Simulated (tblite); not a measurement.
**Run report: SnH$_{2}$O$_{2}$F, geometry relaxation (part 1 of 2)**

- system: SnH$_{2}$O$_{2}$F, multiplicity 2
- method: GFN2-xTB, U-SCC (tblite 0.8.0)

The geometry comes from this level: GFN2-xTB.

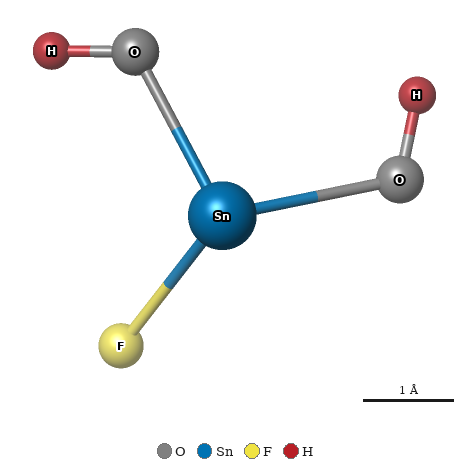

The structure as given in the input (ball-and-stick view, seen on its broad side). Sticks mark near contacts. Bond lengths as drawn: F–Sn 2.16 Å, H–O 0.96 Å and O–Sn 2.10 to 2.11 Å.

Input file (run.py):
```python
"""GFN2-xTB geometry optimisation"""
import json
import numpy as np
from tblite.interface import Calculator
from tblite.interface import symbols_to_numbers
from scipy.optimize import minimize

symbols = list(map(str, np.loadtxt("molecule.xyz", skiprows=2, usecols=0, dtype=str, ndmin=1)))
numbers = np.array(symbols_to_numbers(symbols))
positions = np.loadtxt("molecule.xyz", skiprows=2, usecols=(1, 2, 3), ndmin=2) / 0.52917721

calculator = Calculator("GFN2-xTB", numbers, positions, charge=0, uhf=1)
calculator.set("verbosity", 0)
calculator.set("accuracy", 0.01)
calculator.add("spin-polarization", 1.0)
last, frames, energies, grads = [None], [], [], []

def fun(x):
    calculator.update(x.reshape(-1, 3))
    last[0] = calculator.singlepoint(last[0])
    return float(last[0].get('energy')), last[0].get('gradient').ravel()

def show(x):
    e, g = fun(x)
    frames.append(x.reshape(-1, 3).tolist())
    energies.append(e)
    grads.append(g.reshape(-1, 3).tolist())
    print(f"{len(energies) - 1:4d} {e:16.9f} {np.abs(g).max():12.3e} {np.linalg.norm(g):12.3e}")

print("step      energy/Eh       max grad     grad norm")
show(positions.ravel())
opt = minimize(fun, positions.ravel(), jac=True, method="BFGS", callback=show, options={"gtol": 3e-05, "maxiter": 500})
print("converged:", opt.success, "-", opt.message)
fun(opt.x)
sp = last[0]
final = opt.x.reshape(-1, 3)
print("final geometry (angstrom)")
for s, p in zip(symbols, final * 0.529177210903):
    print(f"{s:<2} {p[0]:12.6f} {p[1]:12.6f} {p[2]:12.6f}")
print(f"Energy: {sp.get('energy') * 2625.4996:.8f} kJ/mol")
eps = np.atleast_2d(sp.get("orbital-energies")) * 27.211386
occ = np.atleast_2d(sp.get("orbital-occupations"))
filled = occ.sum(axis=0) if eps.shape[0] == 1 else occ[0]
homo = np.nonzero(filled > 0.5)[0].max()
print(f"HOMO {eps[0, homo]:.4f} eV")
if homo + 1 < eps.shape[1]:
    print(f"LUMO {eps[0, homo + 1]:.4f} eV, gap {eps[0, homo + 1] - eps[0, homo]:.4f} eV")
mu = sp.get("dipole") * 2.541746
print(f"Dipole moment: {np.linalg.norm(mu):.4f} D, components " + " ".join(f"{c:.4f}" for c in mu))
q = sp.get("charges")
print("Charges:", " ".join(f"{s}{i + 1}={c:+.4f}" for i, (s, c) in enumerate(zip(symbols, q))))
out = {k: np.asarray(sp.get(k)).tolist() for k in ("energy", "gradient", "charges", "dipole", "orbital-energies", "orbital-occupations")}
out.update(symbols=symbols, positions=(positions * 0.529177210903).tolist(), final=final.tolist(), frames=frames, step_energies=energies, grads=grads, success=bool(opt.success))
json.dump(out, open("results.json", "w"))
```

File molecule.xyz:
```
6

O     -0.635170     1.331720    -0.447290
Sn    -0.515560    -0.577600     0.411140
O      1.439640    -0.591900     1.202540
F     -0.932220    -1.921490    -1.229740
H     -1.189110     1.478810    -1.214440
H      1.832430     0.280450     1.277790
```

Run on 1 thread of Intel Xeon @ 2.70GHz, 189 GiB of memory available, shared host.

Launch command:
```bash
python run.py
```

What the program printed:
```
step      energy/Eh       max grad     grad norm
   0    -16.022247909    6.971e-04    1.282e-03
   1    -16.022249470    5.990e-04    1.157e-03
   2    -16.022252285    5.028e-04    9.232e-04
   3    -16.022256383    3.683e-04    6.184e-04
   4    -16.022257905    5.043e-04    7.346e-04
   5    -16.022258594    5.565e-04    7.882e-04
   6    -16.022259879    5.769e-04    8.251e-04
   7    -16.022262218    5.522e-04    8.495e-04
   8    -16.022266122    4.555e-04    8.814e-04
   9    -16.022270764    7.491e-04    1.057e-03
  10    -16.022272418    7.638e-04    1.043e-03
  11    -16.022275010    6.668e-04    9.611e-04
  12    -16.022277633    5.049e-04    8.560e-04
  13    -16.022279185    4.535e-04    7.256e-04
  14    -16.022280810    2.579e-04    5.824e-04
  15    -16.022281532    2.709e-04    5.646e-04
  16    -16.022282152    2.455e-04    5.759e-04
  17    -16.022283062    2.508e-04    5.945e-04
  18    -16.022284464    3.141e-04    5.833e-04
  19    -16.022286041    2.803e-04    4.769e-04
  20    -16.022286783    1.503e-04    3.520e-04
  21    -16.022287042    1.460e-04    3.165e-04
  22    -16.022287217    1.768e-04    3.212e-04
  23    -16.022287521    2.200e-04    3.463e-04
  24    -16.022288068    2.615e-04    3.943e-04
  25    -16.022289040    3.015e-04    4.680e-04
  26    -16.022290675    3.323e-04    5.664e-04
  27    -16.022292982    3.842e-04    6.712e-04
  28    -16.022294347    3.614e-04    5.597e-04
  29    -16.022295146    2.353e-04    3.239e-04
  30    -16.022295392    1.317e-04    2.470e-04
  31    -16.022295488    9.250e-05    2.162e-04
  32    -16.022295608    8.590e-05    2.002e-04
  33    -16.022295784    1.015e-04    2.364e-04
  34    -16.022296021    1.848e-04    3.197e-04
  35    -16.022296280    2.398e-04    3.846e-04
  36    -16.022296587    2.460e-04    4.051e-04
  37    -16.022297004    1.943e-04    3.758e-04
  38    -16.022297484    1.280e-04    2.960e-04
  39    -16.022297817    9.789e-05    2.077e-04
  40    -16.022297944    5.886e-05    1.483e-04
  41    -16.022297982    5.648e-05    1.310e-04
  42    -16.022298015    5.738e-05    1.335e-04
  43    -16.022298071    7.109e-05    1.476e-04
  44    -16.022298169    8.877e-05    1.697e-04
  45    -16.022298330    9.776e-05    1.916e-04
  46    -16.022298530    8.376e-05    1.904e-04
  47    -16.022298602    7.084e-05    1.454e-04
  48    -16.022298651    7.315e-05    1.101e-04
  49    -16.022298671    7.052e-05    1.133e-04
  50    -16.022298705    6.613e-05    1.284e-04
  51    -16.022298766    7.619e-05    1.548e-04
  52    -16.022298875    1.036e-04    1.914e-04
  53    -16.022299068    1.326e-04    2.359e-04
  54    -16.022299382    1.559e-04    2.759e-04
  55    -16.022299775    1.474e-04    2.665e-04
  56    -16.022299948    1.182e-04    2.088e-04
  57    -16.022300067    4.001e-05    6.999e-05
  58    -16.022300083    1.033e-05    1.569e-05
converged: True - Optimization terminated successfully.
final geometry (angstrom)
O     -0.623975     1.335280    -0.474016
Sn    -0.478623    -0.585427     0.369412
O      1.464018    -0.586404     1.222894
F     -0.981833    -1.959778    -1.240683
H     -1.221215     1.506333    -1.202885
H      1.841638     0.289986     1.325278
Energy: -42066.54245897 kJ/mol
HOMO -11.9626 eV
LUMO -5.1510 eV, gap 6.8116 eV
Dipole moment: 3.6029 D, components -1.6589 2.1041 2.4086
Charges: O1=-0.5010 Sn2=+0.6319 O3=-0.4720 F4=-0.3052 H5=+0.3198 H6=+0.3265
```

Trajectory as extended XYZ (Å, eV, eV/Å), 59 frames, from step=0 to step=58:
```
6
Properties=species:S:1:pos:R:3:forces:R:3 step=0 energy=-435.98758
O    -0.6352    1.3317   -0.4473    0.0076   0.0184  -0.0100
Sn   -0.5156   -0.5776    0.4111   -0.0233  -0.0128  -0.0006
O     1.4396   -0.5919    1.2025    0.0358  -0.0086   0.0308
F    -0.9322   -1.9215   -1.2297   -0.0083  -0.0144  -0.0141
H    -1.1891    1.4788   -1.2144   -0.0138   0.0098  -0.0022
H     1.8324    0.2804    1.2778    0.0019   0.0076  -0.0039
6
Properties=species:S:1:pos:R:3:forces:R:3 step=1 energy=-435.98762
O    -0.6351    1.3319   -0.4474    0.0057   0.0163  -0.0108
Sn   -0.5158   -0.5777    0.4111   -0.0184  -0.0111  -0.0006
O     1.4400   -0.5920    1.2029    0.0308  -0.0092   0.0291
F    -0.9323   -1.9216   -1.2299   -0.0084  -0.0139  -0.0135
H    -1.1892    1.4789   -1.2145   -0.0123   0.0097  -0.0005
H     1.8324    0.2805    1.2777    0.0025   0.0082  -0.0037
6
Properties=species:S:1:pos:R:3:forces:R:3 step=2 energy=-435.98769
O    -0.6350    1.3323   -0.4476    0.0039   0.0115  -0.0099
Sn   -0.5162   -0.5780    0.4111   -0.0089  -0.0078  -0.0009
O     1.4408   -0.5922    1.2036    0.0220  -0.0073   0.0259
F    -0.9325   -1.9220   -1.2302   -0.0085  -0.0128  -0.0119
H    -1.1896    1.4791   -1.2145   -0.0110   0.0100   0.0004
H     1.8325    0.2807    1.2777    0.0024   0.0063  -0.0036
6
Properties=species:S:1:pos:R:3:forces:R:3 step=3 energy=-435.98781
O    -0.6347    1.3332   -0.4483    0.0004   0.0010  -0.0074
Sn   -0.5171   -0.5786    0.4111    0.0112  -0.0009  -0.0024
O     1.4424   -0.5927    1.2052    0.0037  -0.0020   0.0189
F    -0.9330   -1.9228   -1.2310   -0.0086  -0.0101  -0.0081
H    -1.1903    1.4797   -1.2145   -0.0086   0.0106   0.0021
H     1.8327    0.2812    1.2774    0.0019   0.0014  -0.0032
6
Properties=species:S:1:pos:R:3:forces:R:3 step=4 energy=-435.98785
O    -0.6344    1.3338   -0.4489   -0.0022  -0.0073  -0.0051
Sn   -0.5176   -0.5791    0.4110    0.0259   0.0040  -0.0047
O     1.4437   -0.5931    1.2068   -0.0106   0.0023   0.0134
F    -0.9335   -1.9236   -1.2317   -0.0085  -0.0075  -0.0043
H    -1.1910    1.4804   -1.2145   -0.0066   0.0109   0.0035
H     1.8328    0.2815    1.2772    0.0019  -0.0024  -0.0028
6
Properties=species:S:1:pos:R:3:forces:R:3 step=5 energy=-435.98787
O    -0.6343    1.3340   -0.4491   -0.0025  -0.0093  -0.0043
Sn   -0.5175   -0.5792    0.4109    0.0286   0.0047  -0.0064
O     1.4441   -0.5932    1.2076   -0.0141   0.0033   0.0117
F    -0.9338   -1.9240   -1.2320   -0.0082  -0.0063  -0.0026
H    -1.1913    1.4807   -1.2144   -0.0060   0.0106   0.0040
H     1.8329    0.2816    1.2771    0.0023  -0.0030  -0.0024
6
Properties=species:S:1:pos:R:3:forces:R:3 step=6 energy=-435.98790
O    -0.6342    1.3342   -0.4495   -0.0026  -0.0111  -0.0034
Sn   -0.5171   -0.5793    0.4107    0.0297   0.0047  -0.0094
O     1.4445   -0.5934    1.2087   -0.0170   0.0045   0.0100
F    -0.9343   -1.9245   -1.2325   -0.0077  -0.0047  -0.0001
H    -1.1918    1.4813   -1.2143   -0.0054   0.0100   0.0047
H     1.8330    0.2817    1.2769    0.0031  -0.0034  -0.0017
6
Properties=species:S:1:pos:R:3:forces:R:3 step=7 energy=-435.98797
O    -0.6341    1.3343   -0.4502   -0.0021  -0.0127  -0.0023
Sn   -0.5162   -0.5795    0.4103    0.0284   0.0037  -0.0144
O     1.4450   -0.5935    1.2106   -0.0196   0.0062   0.0077
F    -0.9352   -1.9255   -1.2332   -0.0067  -0.0022   0.0038
H    -1.1927    1.4824   -1.2141   -0.0046   0.0087   0.0058
H     1.8332    0.2819    1.2766    0.0046  -0.0037  -0.0005
6
Properties=species:S:1:pos:R:3:forces:R:3 step=8 energy=-435.98807
O    -0.6340    1.3344   -0.4515   -0.0006  -0.0135  -0.0007
Sn   -0.5141   -0.5798    0.4094    0.0221   0.0006  -0.0234
O     1.4456   -0.5937    1.2143   -0.0207   0.0088   0.0043
F    -0.9368   -1.9273   -1.2345   -0.0048   0.0019   0.0102
H    -1.1944    1.4844   -1.2137   -0.0034   0.0060   0.0077
H     1.8337    0.2820    1.2761    0.0073  -0.0038   0.0019
6
Properties=species:S:1:pos:R:3:forces:R:3 step=9 energy=-435.98820
O    -0.6337    1.3341   -0.4540    0.0033  -0.0111   0.0008
Sn   -0.5094   -0.5803    0.4072    0.0036  -0.0072  -0.0385
O     1.4462   -0.5938    1.2213   -0.0167   0.0134  -0.0005
F    -0.9401   -1.9308   -1.2368   -0.0011   0.0082   0.0202
H    -1.1978    1.4885   -1.2127   -0.0014   0.0003   0.0114
H     1.8347    0.2822    1.2750    0.0122  -0.0035   0.0067
6
Properties=species:S:1:pos:R:3:forces:R:3 step=10 energy=-435.98824
O    -0.6336    1.3338   -0.4547    0.0060  -0.0077   0.0013
Sn   -0.5078   -0.5804    0.4061   -0.0053  -0.0097  -0.0393
O     1.4460   -0.5937    1.2232   -0.0120   0.0114  -0.0008
F    -0.9410   -1.9316   -1.2371   -0.0003   0.0078   0.0200
H    -1.1987    1.4896   -1.2123   -0.0023  -0.0012   0.0107
H     1.8351    0.2822    1.2748    0.0139  -0.0006   0.0081
6
Properties=species:S:1:pos:R:3:forces:R:3 step=11 energy=-435.98831
O    -0.6335    1.3332   -0.4554    0.0095  -0.0012   0.0006
Sn   -0.5058   -0.5806    0.4043   -0.0169  -0.0118  -0.0343
O     1.4452   -0.5932    1.2252   -0.0032   0.0079  -0.0002
F    -0.9420   -1.9324   -1.2372   -0.0001   0.0044   0.0155
H    -1.1997    1.4909   -1.2116   -0.0040  -0.0024   0.0090
H     1.8358    0.2821    1.2747    0.0147   0.0031   0.0094
6
Properties=species:S:1:pos:R:3:forces:R:3 step=12 energy=-435.98838
O    -0.6331    1.3324   -0.4561    0.0124   0.0069  -0.0018
Sn   -0.5038   -0.5810    0.4015   -0.0260  -0.0110  -0.0209
O     1.4442   -0.5925    1.2274    0.0070   0.0048   0.0001
F    -0.9433   -1.9332   -1.2369   -0.0008  -0.0027   0.0055
H    -1.2010    1.4923   -1.2107   -0.0057  -0.0032   0.0069
H     1.8369    0.2819    1.2748    0.0130   0.0052   0.0102
6
Properties=species:S:1:pos:R:3:forces:R:3 step=13 energy=-435.98843
O    -0.6328    1.3321   -0.4566    0.0122   0.0092  -0.0036
Sn   -0.5031   -0.5815    0.3995   -0.0233  -0.0069  -0.0091
O     1.4439   -0.5920    1.2288    0.0085   0.0044  -0.0016
F    -0.9440   -1.9337   -1.2367   -0.0018  -0.0079  -0.0019
H    -1.2018    1.4931   -1.2100   -0.0059  -0.0029   0.0060
H     1.8377    0.2820    1.2750    0.0103   0.0041   0.0103
6
Properties=species:S:1:pos:R:3:forces:R:3 step=14 energy=-435.98847
O    -0.6321    1.3321   -0.4574    0.0101   0.0077  -0.0050
Sn   -0.5029   -0.5822    0.3972   -0.0114   0.0010   0.0053
O     1.4441   -0.5916    1.2307    0.0034   0.0053  -0.0060
F    -0.9449   -1.9346   -1.2367   -0.0033  -0.0133  -0.0096
H    -1.2030    1.4941   -1.2092   -0.0050  -0.0017   0.0053
H     1.8388    0.2822    1.2753    0.0063   0.0010   0.0101
6
Properties=species:S:1:pos:R:3:forces:R:3 step=15 energy=-435.98849
O    -0.6316    1.3324   -0.4579    0.0082   0.0041  -0.0047
Sn   -0.5032   -0.5826    0.3964   -0.0018   0.0054   0.0095
O     1.4445   -0.5914    1.2317   -0.0030   0.0059  -0.0091
F    -0.9454   -1.9353   -1.2369   -0.0038  -0.0139  -0.0107
H    -1.2037    1.4945   -1.2088   -0.0042  -0.0008   0.0051
H     1.8394    0.2823    1.2755    0.0045  -0.0007   0.0099
6
Properties=species:S:1:pos:R:3:forces:R:3 step=16 energy=-435.98851
O    -0.6311    1.3327   -0.4583    0.0065   0.0003  -0.0037
Sn   -0.5034   -0.5828    0.3960    0.0056   0.0079   0.0095
O     1.4448   -0.5912    1.2324   -0.0085   0.0059  -0.0113
F    -0.9459   -1.9361   -1.2373   -0.0037  -0.0126  -0.0091
H    -1.2042    1.4949   -1.2084   -0.0034   0.0001   0.0048
H     1.8398    0.2825    1.2758    0.0035  -0.0015   0.0097
6
Properties=species:S:1:pos:R:3:forces:R:3 step=17 energy=-435.98853
O    -0.6304    1.3331   -0.4590    0.0045  -0.0038  -0.0024
Sn   -0.5035   -0.5830    0.3955    0.0120   0.0092   0.0072
O     1.4450   -0.5909    1.2331   -0.0129   0.0049  -0.0129
F    -0.9466   -1.9373   -1.2380   -0.0033  -0.0098  -0.0056
H    -1.2051    1.4954   -1.2078   -0.0024   0.0012   0.0043
H     1.8406    0.2827    1.2764    0.0021  -0.0016   0.0093
6
Properties=species:S:1:pos:R:3:forces:R:3 step=18 energy=-435.98857
O    -0.6291    1.3334   -0.4601    0.0019  -0.0073  -0.0013
Sn   -0.5033   -0.5830    0.3945    0.0162   0.0087   0.0027
O     1.4449   -0.5900    1.2338   -0.0139   0.0025  -0.0131
F    -0.9477   -1.9394   -1.2390   -0.0023  -0.0055  -0.0001
H    -1.2065    1.4962   -1.2067   -0.0012   0.0027   0.0034
H     1.8418    0.2828    1.2775   -0.0005  -0.0011   0.0084
6
Properties=species:S:1:pos:R:3:forces:R:3 step=19 energy=-435.98861
O    -0.6274    1.3336   -0.4614   -0.0007  -0.0077  -0.0013
Sn   -0.5026   -0.5829    0.3931    0.0144   0.0053  -0.0026
O     1.4440   -0.5887    1.2343   -0.0077  -0.0013  -0.0104
F    -0.9492   -1.9420   -1.2401   -0.0011  -0.0008   0.0057
H    -1.2082    1.4972   -1.2052   -0.0002   0.0045   0.0018
H     1.8435    0.2829    1.2792   -0.0047   0.0000   0.0068
6
Properties=species:S:1:pos:R:3:forces:R:3 step=20 energy=-435.98863
O    -0.6266    1.3333   -0.4620   -0.0006  -0.0045  -0.0018
Sn   -0.5020   -0.5827    0.3923    0.0077   0.0016  -0.0042
O     1.4431   -0.5879    1.2341    0.0012  -0.0037  -0.0069
F    -0.9499   -1.9432   -1.2404   -0.0005   0.0004   0.0069
H    -1.2090    1.4977   -1.2043   -0.0008   0.0052   0.0001
H     1.8443    0.2828    1.2803   -0.0070   0.0010   0.0059
6
Properties=species:S:1:pos:R:3:forces:R:3 step=21 energy=-435.98864
O    -0.6265    1.3331   -0.4620    0.0003  -0.0014  -0.0025
Sn   -0.5016   -0.5826    0.3920    0.0026  -0.0005  -0.0034
O     1.4427   -0.5877    1.2337    0.0066  -0.0044  -0.0049
F    -0.9500   -1.9433   -1.2402   -0.0005  -0.0003   0.0057
H    -1.2090    1.4978   -1.2041   -0.0014   0.0051  -0.0006
H     1.8444    0.2827    1.2806   -0.0075   0.0015   0.0056
6
Properties=species:S:1:pos:R:3:forces:R:3 step=22 energy=-435.98865
O    -0.6265    1.3329   -0.4620    0.0008   0.0007  -0.0032
Sn   -0.5013   -0.5825    0.3918   -0.0001  -0.0015  -0.0023
O     1.4426   -0.5878    1.2334    0.0091  -0.0045  -0.0039
F    -0.9500   -1.9432   -1.2399   -0.0007  -0.0013   0.0044
H    -1.2090    1.4979   -1.2041   -0.0017   0.0048  -0.0006
H     1.8442    0.2827    1.2808   -0.0074   0.0017   0.0056
6
Properties=species:S:1:pos:R:3:forces:R:3 step=23 energy=-435.98865
O    -0.6264    1.3327   -0.4621    0.0011   0.0031  -0.0040
Sn   -0.5010   -0.5824    0.3916   -0.0027  -0.0026  -0.0009
O     1.4426   -0.5878    1.2330    0.0113  -0.0043  -0.0030
F    -0.9500   -1.9433   -1.2396   -0.0009  -0.0023   0.0029
H    -1.2091    1.4981   -1.2040   -0.0018   0.0043  -0.0004
H     1.8440    0.2827    1.2812   -0.0071   0.0018   0.0055
6
Properties=species:S:1:pos:R:3:forces:R:3 step=24 energy=-435.98867
O    -0.6262    1.3325   -0.4625    0.0014   0.0059  -0.0048
Sn   -0.5005   -0.5824    0.3911   -0.0053  -0.0040   0.0006
O     1.4428   -0.5879    1.2324    0.0135  -0.0038  -0.0020
F    -0.9502   -1.9436   -1.2392   -0.0012  -0.0035   0.0012
H    -1.2094    1.4986   -1.2038   -0.0018   0.0036  -0.0004
H     1.8436    0.2828    1.2820   -0.0066   0.0017   0.0054
6
Properties=species:S:1:pos:R:3:forces:R:3 step=25 energy=-435.98870
O    -0.6256    1.3322   -0.4633    0.0016   0.0096  -0.0057
Sn   -0.4996   -0.5823    0.3901   -0.0081  -0.0059   0.0026
O     1.4433   -0.5881    1.2314    0.0155  -0.0029  -0.0008
F    -0.9508   -1.9445   -1.2385   -0.0016  -0.0048  -0.0010
H    -1.2101    1.4997   -1.2033   -0.0016   0.0026  -0.0003
H     1.8429    0.2830    1.2836   -0.0057   0.0013   0.0051
6
Properties=species:S:1:pos:R:3:forces:R:3 step=26 energy=-435.98874
O    -0.6244    1.3318   -0.4651    0.0010   0.0143  -0.0067
Sn   -0.4981   -0.5822    0.3882   -0.0106  -0.0085   0.0049
O     1.4444   -0.5885    1.2298    0.0171  -0.0007   0.0008
F    -0.9520   -1.9465   -1.2375   -0.0022  -0.0062  -0.0035
H    -1.2116    1.5019   -1.2022   -0.0008   0.0009   0.0000
H     1.8417    0.2834    1.2868   -0.0045   0.0001   0.0045
```

Cost: the tblite run behind this (6 atoms in its input) took 0.77 s (wall time) on one thread of Intel Xeon at 2.7 GHz. The machine was shared, so the time is rough.
